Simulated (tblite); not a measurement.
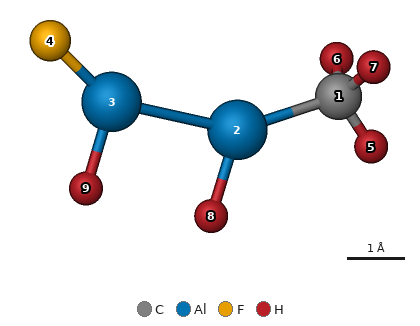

**Figure 1.** The structure (ball-and-stick view, seen at a tilt; atoms are numbered from 1 in the order of the input). Sticks mark near contacts. Bond lengths as drawn: Al–Al 2.50 Å, Al–C 2.00 Å, Al–F 1.66 Å, Al–H 1.59 to 1.60 Å and C–H 1.10 Å.

## Polarizability calculation, with input and output: CH5Al2F

CH5Al2F, SMILES [CH3][AlH][AlH][F], computed with GFN2-xTB, R-SCC (tblite 0.8.0).

The geometry comes from this level: GFN2-xTB.

Input file (script.py):
```python
"""GFN2-xTB finite-field polarizability"""
import json
import numpy as np
from tblite.interface import Calculator
from tblite.library import ffi
from tblite.interface import symbols_to_numbers

symbols = list(map(str, np.loadtxt("input.xyz", skiprows=2, usecols=0, dtype=str, ndmin=1)))
numbers = np.array(symbols_to_numbers(symbols))
positions = np.loadtxt("input.xyz", skiprows=2, usecols=(1, 2, 3), ndmin=2) / 0.5291772

def dipole(field):
    calculator = Calculator("GFN2-xTB", numbers, positions, charge=0, uhf=0)
    calculator.set("verbosity", 0)
    calculator.set("accuracy", 0.01)
    calculator.add("electric-field", ffi.new("double[3]", list(field)))
    return calculator.singlepoint()

F = 0.001  # field step, atomic units
wfn = dipole([0.0, 0.0, 0.0])
alpha = np.array([(dipole(F * v).get('dipole') - dipole(-F * v).get('dipole')) / (2 * F) for v in np.eye(3)])
print(f"E = {wfn.get('energy'):.8f} Eh")
print("polarizability tensor (bohr^3)")
for row in alpha:
    print("".join(f"{v:12.4f}" for v in row))
w = np.linalg.eigvalsh((alpha + alpha.T) / 2)
print("principal values", np.round(w, 3), " isotropic %.3f" % w.mean())
out = {k: np.asarray(wfn.get(k)).tolist() for k in ("energy", "gradient", "charges", "dipole", "orbital-energies", "orbital-occupations")}
out.update(symbols=symbols, positions=(positions * 0.529177210903).tolist(), alpha=alpha.tolist())
json.dump(out, open("results.json", "w"))
```

File input.xyz:
```
9

C     -0.152290     0.950630    -1.752280
Al    -0.140080    -0.180620    -0.105350
Al     0.525540    -0.578700     2.270180
F      1.304370    -0.087450     3.652160
H     -0.662310     0.401810    -2.560770
H     -0.688310     1.905800    -1.649810
H      0.846110     1.203280    -2.139320
H     -0.844400    -1.608750    -0.038210
H     -0.188630    -2.006000     2.323410
```

Launch command:
```bash
python script.py
```

Output:
```
E = -11.61430357 Eh
polarizability tensor (bohr^3)
     41.7479      3.1970      9.6278
      3.1969     56.1960    -18.8916
      9.6280    -18.8919     89.4562
principal values [36.574 51.844 98.982]  isotropic 62.467
```

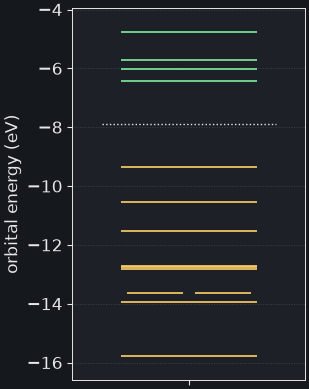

**Figure 2.** Orbital energies near the frontier; the dotted line parts filled from empty levels, and levels within 0.02 eV of each other stand side by side. Highest filled −9.34 eV, lowest empty −6.44 eV, 2.90 eV apart.

Key numbers:

```csv
quantity,value
outcome,converged
total energy,−11.614304 hartree
basis functions,31
largest force,0.013 eV/Å
HOMO,−9.34 eV
LUMO,−6.44 eV
dipole moment,3.80 D
hardware,"1 thread of Intel Xeon @ 2.50GHz (Skylake/Cascade Lake), 189 GiB of memory available, shared host"
peak memory,0.067 GiB
```

Time and hardware: the tblite run behind this (9 atoms in its input) needed 0.45 s on one thread of Intel Xeon at 2.5 GHz (Skylake/Cascade Lake). The machine was shared with other jobs.
